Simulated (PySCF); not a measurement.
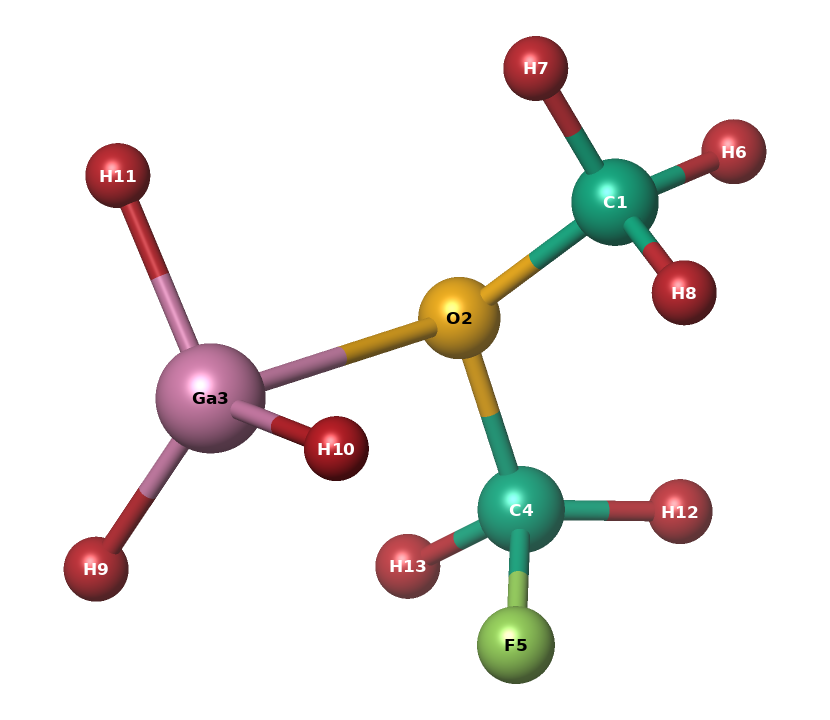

Computed geometry: GFN2-xTB optimisation. No frequency run is at hand to confirm it as a minimum. Level of theory: B3LYP/pcJ-1 (pcSseg-1 on Ga) indirect spin-spin coupling, non-relativistic, gas phase (PySCF 2.14.0). Isotopes: 13C, 19F, 1H, 17O.

Give the spin–spin coupling constants of these pairs, with the number of bonds between them: C4/F5, O2/F5, F5/H13, F5/H12, C1/F5.

```
   pair  bonds apart  J (Hz)
 C4, F5            1  −268.2
 O2, F5            2   −25.1
F5, H13            2    53.7
F5, H12            2    62.4
 C1, F5            3    −1.0
```

Density functionals are unreliable for couplings to fluorine, so those rows may be far off.

The geometry is semi-empirical. Around Ga such bond lengths and angles can be off by a tenth of an ångström or more and by several degrees, and values that hang on the shape move with them.

Timing: the PySCF run behind this (13 atoms in its input) took 30 s of wall time on one thread (processor not recorded).
